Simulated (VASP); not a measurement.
# Pd(111), layer by layer

A slab of 7 layers with Pd(111) faces, relaxed. Calculated in VASP with the PBEsol functional (a plane-wave cutoff of 320 eV and 15 × 15 × 1 k-points). The curves give the density of states an atom of a layer. Energies come in steps of 0.2 eV.

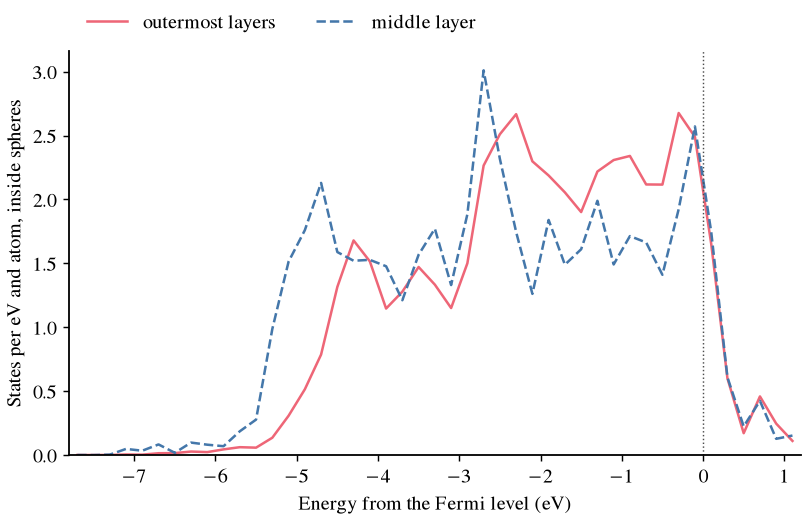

The filled d states are spread less widely at the surface: their standard deviation is 1.3 eV there and 1.5 eV in the middle. That is what one expects of atoms with fewer neighbours to share electrons with. The centre of the filled d band lies 0.5 eV higher in the outermost layers. The run leaves out spin–orbit coupling, which splits some of these bands by up to a few tenths of an eV.

Measured cost: 24 s on 4 MPI ranks of AMD EPYC 7R43 (Zen 3), shared host (VASP, SCF, PBEsol, Pd, 7 atoms, k-mesh 15×15×1, cutoff 320 eV).
